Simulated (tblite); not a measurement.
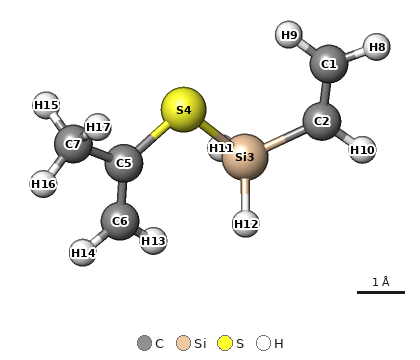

*The structure as given in the input (ball-and-stick view, seen at a tilt; atoms are numbered from 1 in the order of the input).*

Bond lengths as drawn: C–C 1.33 to 1.50 Å, C–H 1.08 to 1.12 Å, C–S 1.79 Å, C–Si 1.85 Å, H–Si 1.45 to 1.49 Å and S–Si 2.16 Å.

C5H10SSi: geometry relaxation (part 1 of 4)

- system: C5H10SSi, SMILES C=C[SiH2]SC(=C)C
- method: GFN2-xTB geometry optimisation, gas phase (tblite 0.8.0)

It belongs to a series of runs on one base structure; here: H on Si replaced by vinyl.

**What the program printed**
```
step      E/eV     max force
  0    -563.78715    1.385
  1    -563.89005    0.857
  2    -563.95189    0.541
  3    -563.97689    0.404
  4    -563.99538    0.353
  5    -564.00436    0.197
  6    -564.01108    0.212
  7    -564.01876    0.212
  8    -564.02576    0.210
  9    -564.03318    0.230
 10    -564.03985    0.254
 11    -564.04516    0.172
 12    -564.04904    0.142
 13    -564.05264    0.159
 14    -564.05683    0.172
 15    -564.06034    0.157
 16    -564.06235    0.091
 17    -564.06345    0.068
 18    -564.06442    0.079
 19    -564.06560    0.110
 20    -564.06689    0.112
 21    -564.06814    0.094
 22    -564.06936    0.100
 23    -564.07079    0.112
 24    -564.07251    0.120
 25    -564.07435    0.127
 26    -564.07605    0.121
 27    -564.07757    0.100
 28    -564.07913    0.098
 29    -564.08099    0.144
 30    -564.08308    0.138
 31    -564.08506    0.117
 32    -564.08683    0.094
 33    -564.08848    0.124
 34    -564.09017    0.144
 35    -564.09200    0.117
 36    -564.09404    0.125
 37    -564.09664    0.116
 38    -564.10011    0.216
 39    -564.10390    0.256
 40    -564.10715    0.199
 41    -564.10972    0.090
 42    -564.11116    0.080
 43    -564.11227    0.114
 44    -564.11360    0.117
 45    -564.11524    0.115
 46    -564.11700    0.078
 47    -564.11794    0.065
 48    -564.11863    0.068
 49    -564.11974    0.080
 50    -564.12117    0.092
 51    -564.12259    0.102
 52    -564.12350    0.087
 53    -564.12405    0.060
 54    -564.12455    0.050
 55    -564.12515    0.063
 56    -564.12566    0.050
 57    -564.12597    0.044
 58    -564.12619    0.043
 59    -564.12647    0.051
 60    -564.12688    0.058
 61    -564.12722    0.037
 62    -564.12746    0.039
 63    -564.12767    0.045
 64    -564.12792    0.051
 65    -564.12819    0.054
 66    -564.12843    0.036
 67    -564.12865    0.038
 68    -564.12896    0.050
 69    -564.12940    0.058
 70    -564.12990    0.051
 71    -564.13030    0.036
 72    -564.13056    0.032
 73    -564.13077    0.033
 74    -564.13101    0.037
 75    -564.13124    0.035
 76    -564.13145    0.031
 77    -564.13168    0.043
 78    -564.13204    0.072
 79    -564.13247    0.078
 80    -564.13280    0.050
 81    -564.13293    0.027
 82    -564.13299    0.021
 83    -564.13304    0.025
 84    -564.13311    0.020
 85    -564.13315    0.012
 86    -564.13317    0.010
 87    -564.13318    0.011
 88    -564.13320    0.014
 89    -564.13324    0.013
 90    -564.13326    0.011
 91    -564.13328    0.011
 92    -564.13329    0.009
```

**Trajectory as extended XYZ (Å, eV, eV/Å), 48 of the 93 frames kept, from step=0 to step=92**
```
17
Properties=species:S:1:pos:R:3:forces:R:3 step=0 energy=-563.78715
C     3.3361    0.5549    0.7752    0.3620  -0.1390   0.1480
C     2.8639   -0.6440    0.4507    0.3980   0.1930   0.2540
Si    1.2301   -0.8891   -0.3708   -0.9000  -0.4950   0.0860
S     0.0661    0.8393    0.1931   -0.7670   0.1960   0.1480
C    -1.6543    0.3381    0.2559   -0.7820  -1.0490  -0.4530
C    -2.0716   -0.8931   -0.0393    0.1440  -0.2320  -0.0510
C    -2.7260    1.3256    0.6171    0.6240   0.7930   0.5430
H     4.3153    0.5982    1.2698   -0.5480   0.4600  -0.2450
H     2.7691    1.4739    0.5648    0.5520  -0.5780   0.2410
H     3.4380   -1.5389    0.6844   -0.0090   0.2530  -0.0560
H     1.3117   -0.9185   -1.8206   -0.0370  -0.0440  -0.1730
H     0.5378   -2.0800    0.1857    0.4000   0.2770  -0.1500
H    -1.4038   -1.6972   -0.3101   -0.2070   0.1230  -0.0450
H    -3.1296   -1.1654   -0.0015    0.5310   0.2220   0.0140
H    -2.7407    2.1367   -0.1500   -0.1790  -0.5160   0.7660
H    -3.7172    0.8309    0.7238    0.8360   0.4530  -0.2700
H    -2.4319    1.7404    1.6115   -0.4210   0.0830  -0.7590
17
Properties=species:S:1:pos:R:3:forces:R:3 step=2 energy=-563.95189
C     3.3477    0.5510    0.7798   -0.1230  -0.3210  -0.0920
C     2.8691   -0.6404    0.4558   -0.3110   0.0060  -0.0950
Si    1.2018   -0.9014   -0.3662    0.0790   0.3760  -0.0130
S     0.0324    0.8439    0.1984   -0.4490  -0.1020   0.0210
C    -1.6790    0.3185    0.2435   -0.0950  -0.4140  -0.1540
C    -2.0729   -0.9159   -0.0446    0.1170   0.4990   0.0950
C    -2.7040    1.3419    0.6308    0.0850  -0.4320  -0.2070
H     4.2995    0.6188    1.2630    0.2810   0.3430   0.1420
H     2.7914    1.4517    0.5747    0.1350   0.0060   0.0830
H     3.4396   -1.5303    0.6828    0.0890   0.0230  -0.0090
H     1.3096   -0.9206   -1.8265   -0.0830  -0.0400   0.0500
H     0.5525   -2.0729    0.1814    0.0580  -0.2390   0.0970
H    -1.4098   -1.6957   -0.3138    0.2030  -0.4000  -0.2310
H    -3.1111   -1.1579   -0.0009   -0.3210  -0.1490   0.0120
H    -2.7470    2.1206   -0.1218   -0.0070   0.2040   0.0560
H    -3.6818    0.8516    0.7131    0.2460   0.2220  -0.0840
H    -2.4450    1.7490    1.5900    0.0960   0.4170   0.3310
17
Properties=species:S:1:pos:R:3:forces:R:3 step=4 energy=-563.99538
C     3.3500    0.5399    0.7796    0.0620   0.0040   0.0390
C     2.8589   -0.6431    0.4538   -0.0240  -0.0600   0.0160
Si    1.1939   -0.8899   -0.3653   -0.0480   0.1530   0.0020
S     0.0033    0.8411    0.2009    0.0080  -0.0230  -0.0190
C    -1.6871    0.3067    0.2359    0.1290   0.0170   0.0250
C    -2.0724   -0.9209   -0.0471   -0.1490  -0.3000  -0.1110
C    -2.6904    1.3342    0.6300    0.0390   0.1440   0.0770
H     4.3046    0.6401    1.2658    0.1090   0.1150   0.0310
H     2.8041    1.4452    0.5815   -0.0020   0.0930   0.0260
H     3.4428   -1.5257    0.6812   -0.0200  -0.0320  -0.0510
H     1.3049   -0.9229   -1.8261   -0.0930  -0.0140   0.0640
H     0.5608   -2.0804    0.1840    0.1060  -0.0960   0.0380
H    -1.4064   -1.7089   -0.3240   -0.0220  -0.1250  -0.1340
H    -3.1167   -1.1617   -0.0003   -0.1390  -0.1550  -0.0080
H    -2.7486    2.1241   -0.1103    0.1050   0.1790  -0.0500
H    -3.6633    0.8662    0.7063   -0.1890  -0.0360   0.0120
H    -2.4453    1.7683    1.5938    0.1270   0.1350   0.0440
17
Properties=species:S:1:pos:R:3:forces:R:3 step=6 energy=-564.01108
C     3.3545    0.5360    0.7818    0.0360   0.0880   0.0390
C     2.8545   -0.6456    0.4546    0.1350   0.1430   0.0790
Si    1.1870   -0.8785   -0.3640   -0.0190  -0.1080   0.0760
S    -0.0087    0.8394    0.2010    0.1280   0.0400  -0.0140
C    -1.6881    0.2970    0.2331   -0.1550  -0.1250   0.0330
C    -2.0786   -0.9349   -0.0534   -0.0700  -0.0120  -0.0400
C    -2.6834    1.3381    0.6334   -0.0810   0.0970   0.0240
H     4.3119    0.6558    1.2681   -0.0150  -0.0230  -0.0430
H     2.8105    1.4463    0.5864   -0.0020   0.0180   0.0250
H     3.4428   -1.5258    0.6773   -0.0530  -0.0710  -0.0560
H     1.2972   -0.9247   -1.8226   -0.0910   0.0050   0.0290
H     0.5716   -2.0880    0.1868    0.1340   0.0420  -0.0130
H    -1.4070   -1.7218   -0.3366   -0.1350  -0.0160  -0.0870
H    -3.1268   -1.1726   -0.0006   -0.0040  -0.1360  -0.0240
H    -2.7429    2.1348   -0.1069    0.1420   0.0280   0.0100
H    -3.6633    0.8723    0.7039   -0.0560   0.0520   0.0500
H    -2.4382    1.7843    1.5972    0.1060  -0.0220  -0.0880
17
Properties=species:S:1:pos:R:3:forces:R:3 step=8 energy=-564.02576
C     3.3620    0.5410    0.7874   -0.0480  -0.0200  -0.0180
C     2.8577   -0.6405    0.4598    0.0880   0.1840   0.0290
Si    1.1822   -0.8731   -0.3566    0.1630  -0.1120   0.0720
S    -0.0129    0.8392    0.1999   -0.1000  -0.0520   0.0040
C    -1.6991    0.2821    0.2338   -0.1290   0.0300   0.0160
C    -2.0907   -0.9503   -0.0631   -0.0150   0.1660   0.0310
C    -2.6824    1.3460    0.6367   -0.0100  -0.1070  -0.0680
H     4.3200    0.6698    1.2677    0.0200  -0.0710  -0.0250
H     2.8161    1.4499    0.5933   -0.0260   0.0310   0.0240
H     3.4384   -1.5308    0.6689   -0.0400   0.0090  -0.0310
H     1.2816   -0.9261   -1.8160   -0.0730   0.0110   0.0300
H     0.5925   -2.0941    0.1895    0.0630   0.0200   0.0180
H    -1.4185   -1.7366   -0.3567   -0.1580   0.0640  -0.0420
H    -3.1389   -1.1955   -0.0029    0.0570  -0.0810  -0.0340
H    -2.7252    2.1485   -0.1036    0.1090  -0.1210   0.0420
H    -3.6683    0.8836    0.7061    0.0490   0.1780   0.0690
H    -2.4215    1.7990    1.5953    0.0500  -0.1290  -0.1150
17
Properties=species:S:1:pos:R:3:forces:R:3 step=10 energy=-564.03985
C     3.3695    0.5518    0.7939   -0.0610  -0.1150  -0.0510
C     2.8659   -0.6291    0.4657   -0.0190   0.0810  -0.0470
Si    1.1893   -0.8745   -0.3444    0.0980   0.0540  -0.0180
S    -0.0220    0.8343    0.1988   -0.1980  -0.1580   0.0130
C    -1.7162    0.2710    0.2361    0.0750   0.1220  -0.0520
C    -2.1056   -0.9575   -0.0716   -0.0380   0.0240   0.0170
C    -2.6825    1.3489    0.6364    0.0880  -0.1240  -0.0470
H     4.3296    0.6775    1.2652    0.0850  -0.0380   0.0190
H     2.8188    1.4570    0.6018   -0.0300   0.0670   0.0310
H     3.4306   -1.5344    0.6579    0.0470   0.1050   0.0200
H     1.2604   -0.9266   -1.8064   -0.0300   0.0070   0.0420
H     0.6180   -2.0995    0.1942   -0.0230  -0.0730   0.0800
H    -1.4421   -1.7459   -0.3801   -0.0470   0.1050  -0.0110
H    -3.1479   -1.2249   -0.0078   -0.0020   0.0300  -0.0170
H    -2.6985    2.1544   -0.0995    0.0320  -0.1320  -0.0400
H    -3.6742    0.9064    0.7141   -0.0020   0.1740   0.0480
H    -2.3999    1.8032    1.5853    0.0230  -0.1280   0.0120
17
Properties=species:S:1:pos:R:3:forces:R:3 step=12 energy=-564.04904
C     3.3729    0.5575    0.7962    0.0100  -0.0070  -0.0160
C     2.8697   -0.6211    0.4658   -0.0230   0.0120  -0.0470
Si    1.1973   -0.8749   -0.3380   -0.1180   0.0080  -0.0260
S    -0.0365    0.8228    0.1990    0.0190  -0.0740   0.0160
C    -1.7238    0.2677    0.2333    0.0370  -0.0370  -0.0680
C    -2.1161   -0.9579   -0.0750   -0.0550  -0.1010  -0.0320
C    -2.6783    1.3455    0.6344    0.0290   0.0320   0.0320
H     4.3377    0.6782    1.2636    0.0200  -0.0190  -0.0010
H     2.8191    1.4636    0.6089    0.0140   0.0280   0.0440
H     3.4289   -1.5295    0.6528    0.1030   0.0910   0.0350
H     1.2467   -0.9263   -1.7989    0.0020   0.0020   0.0040
H     0.6316   -2.1055    0.2014   -0.0140  -0.0320   0.0660
H    -1.4585   -1.7439   -0.3938    0.0750   0.0450  -0.0190
H    -3.1526   -1.2390   -0.0117   -0.0950   0.0920   0.0050
H    -2.6812    2.1487   -0.0998    0.0050  -0.0380  -0.1070
H    -3.6777    0.9299    0.7219   -0.0580   0.0660   0.0130
H    -2.3863    1.7962    1.5794    0.0490  -0.0690   0.1010
17
Properties=species:S:1:pos:R:3:forces:R:3 step=14 energy=-564.05683
C     3.3770    0.5626    0.7972    0.0010   0.0330  -0.0080
C     2.8704   -0.6135    0.4618    0.0260   0.0430   0.0010
Si    1.1952   -0.8751   -0.3336   -0.1070  -0.1260   0.0240
S    -0.0494    0.8071    0.2009    0.1560   0.0670   0.0300
C    -1.7304    0.2596    0.2251   -0.1280  -0.1130   0.0130
C    -2.1293   -0.9643   -0.0804   -0.0230  -0.0490  -0.0520
C    -2.6719    1.3441    0.6347   -0.0560   0.0880   0.0370
H     4.3464    0.6783    1.2619   -0.0560  -0.0230  -0.0350
H     2.8218    1.4711    0.6195    0.0460   0.0030   0.0430
H     3.4359   -1.5172    0.6507    0.0840   0.0490   0.0050
H     1.2342   -0.9261   -1.7922    0.0140  -0.0100  -0.0450
H     0.6434   -2.1135    0.2134   -0.0010   0.0280   0.0340
H    -1.4668   -1.7401   -0.4087    0.0840  -0.0470  -0.0290
H    -3.1652   -1.2445   -0.0148   -0.1020   0.0840  -0.0010
H    -2.6650    2.1405   -0.1073    0.0110   0.0150  -0.0410
H    -3.6834    0.9578    0.7295   -0.0060  -0.0130  -0.0130
H    -2.3698    1.7853    1.5820    0.0570  -0.0290   0.0380
17
Properties=species:S:1:pos:R:3:forces:R:3 step=16 energy=-564.06235
C     3.3802    0.5686    0.7976   -0.0320   0.0120  -0.0120
C     2.8715   -0.6056    0.4582    0.0100   0.0100   0.0100
Si    1.1898   -0.8812   -0.3286    0.0400  -0.0810   0.0140
S    -0.0536    0.7969    0.2042    0.0190   0.0470   0.0350
C    -1.7418    0.2491    0.2201   -0.0560  -0.0200   0.0670
C    -2.1424   -0.9735   -0.0886    0.0060   0.0310  -0.0400
C    -2.6692    1.3464    0.6363   -0.0290   0.0030  -0.0050
H     4.3515    0.6776    1.2587   -0.0440  -0.0120  -0.0310
H     2.8263    1.4788    0.6310    0.0270   0.0320   0.0240
H     3.4464   -1.5038    0.6487    0.0470   0.0290  -0.0280
H     1.2239   -0.9268   -1.7886    0.0150  -0.0280  -0.0250
H     0.6532   -2.1200    0.2262   -0.0290  -0.0050   0.0410
H    -1.4703   -1.7401   -0.4234   -0.0130  -0.0590  -0.0070
H    -3.1817   -1.2454   -0.0180   -0.0220   0.0390  -0.0340
H    -2.6500    2.1351   -0.1155    0.0100   0.0320   0.0550
H    -3.6888    0.9807    0.7353    0.0250  -0.0370  -0.0180
H    -2.3521    1.7751    1.5860    0.0260   0.0060  -0.0440
17
Properties=species:S:1:pos:R:3:forces:R:3 step=18 energy=-564.06442
C     3.3790    0.5712    0.7968   -0.0240   0.0040  -0.0060
C     2.8722   -0.6033    0.4574   -0.0110  -0.0150  -0.0090
Si    1.1901   -0.8875   -0.3269    0.0280   0.0210  -0.0080
S    -0.0527    0.7964    0.2074   -0.0540  -0.0540   0.0220
C    -1.7467    0.2459    0.2228    0.0720   0.0280   0.0160
C    -2.1459   -0.9752   -0.0935   -0.0010   0.0200  -0.0170
C    -2.6703    1.3474    0.6367    0.0250  -0.0410  -0.0090
H     4.3502    0.6761    1.2559    0.0030   0.0030  -0.0090
H     2.8288    1.4833    0.6355   -0.0090   0.0450   0.0090
H     3.4529   -1.4979    0.6466    0.0380   0.0170  -0.0300
H     1.2226   -0.9289   -1.7892    0.0130  -0.0370   0.0160
H     0.6531   -2.1222    0.2326   -0.0360  -0.0270   0.0450
H    -1.4717   -1.7431   -0.4272   -0.0700  -0.0100   0.0120
H    -3.1877   -1.2421   -0.0212    0.0240   0.0190  -0.0530
H    -2.6458    2.1358   -0.1151    0.0010   0.0280   0.0530
H    -3.6897    0.9839    0.7357    0.0000  -0.0250  -0.0080
H    -2.3457    1.7722    1.5850    0.0000   0.0240  -0.0260
17
Properties=species:S:1:pos:R:3:forces:R:3 step=20 energy=-564.06689
C     3.3755    0.5753    0.7954    0.0080   0.0140   0.0090
C     2.8728   -0.6009    0.4558   -0.0030   0.0010  -0.0200
Si    1.1918   -0.8952   -0.3248   -0.0500   0.0430   0.0080
S    -0.0549    0.7913    0.2136    0.0060  -0.1000   0.0100
C    -1.7483    0.2423    0.2270    0.0890   0.0220  -0.0640
C    -2.1502   -0.9747   -0.1011   -0.0090  -0.0060   0.0150
C    -2.6697    1.3459    0.6368    0.0450  -0.0170   0.0110
H     4.3482    0.6743    1.2512    0.0330   0.0220   0.0040
H     2.8314    1.4925    0.6423   -0.0430   0.0080  -0.0040
H     3.4650   -1.4887    0.6413    0.0150   0.0020  -0.0310
H     1.2222   -0.9349   -1.7886    0.0080  -0.0430   0.0480
H     0.6503   -2.1265    0.2447   -0.0100   0.0110   0.0150
H    -1.4794   -1.7479   -0.4312   -0.0720   0.0180   0.0130
H    -3.1935   -1.2357   -0.0301    0.0190   0.0070  -0.0610
H    -2.6402    2.1387   -0.1099   -0.0090   0.0070   0.0130
H    -3.6902    0.9860    0.7356    0.0010  -0.0140   0.0010
H    -2.3376    1.7703    1.5816   -0.0290   0.0260   0.0320
17
Properties=species:S:1:pos:R:3:forces:R:3 step=22 energy=-564.06936
C     3.3726    0.5806    0.7947    0.0250   0.0160   0.0120
C     2.8734   -0.5971    0.4527    0.0190   0.0340  -0.0130
Si    1.1903   -0.9016   -0.3211   -0.0300  -0.0200   0.0400
S    -0.0571    0.7792    0.2213    0.0970  -0.0160   0.0190
C    -1.7466    0.2387    0.2265   -0.0220   0.0000  -0.0690
C    -2.1559   -0.9740   -0.1083   -0.0100  -0.0030   0.0230
C    -2.6658    1.3434    0.6376    0.0170   0.0370   0.0190
H     4.3486    0.6746    1.2461    0.0180   0.0380  -0.0030
H     2.8317    1.5025    0.6501   -0.0490  -0.0500  -0.0040
H     3.4788   -1.4780    0.6329   -0.0280  -0.0010  -0.0400
H     1.2214   -0.9447   -1.7845    0.0000  -0.0480   0.0440
H     0.6476   -2.1304    0.2591    0.0130   0.0430  -0.0130
H    -1.4927   -1.7527   -0.4359   -0.0120  -0.0100  -0.0090
H    -3.1997   -1.2288   -0.0442   -0.0330   0.0090  -0.0500
H    -2.6339    2.1416   -0.1034   -0.0100  -0.0150  -0.0220
H    -3.6895    0.9891    0.7358    0.0450  -0.0110   0.0050
H    -2.3302    1.7696    1.5803   -0.0400  -0.0030   0.0600
```

Time and hardware: the GFN2-xTB geometry optimisation behind this (17 atoms in its input) took 0.76 s (wall time) on one thread of Arm Neoverse V1, with a peak memory of 0.18 GiB. The host was shared with other jobs.
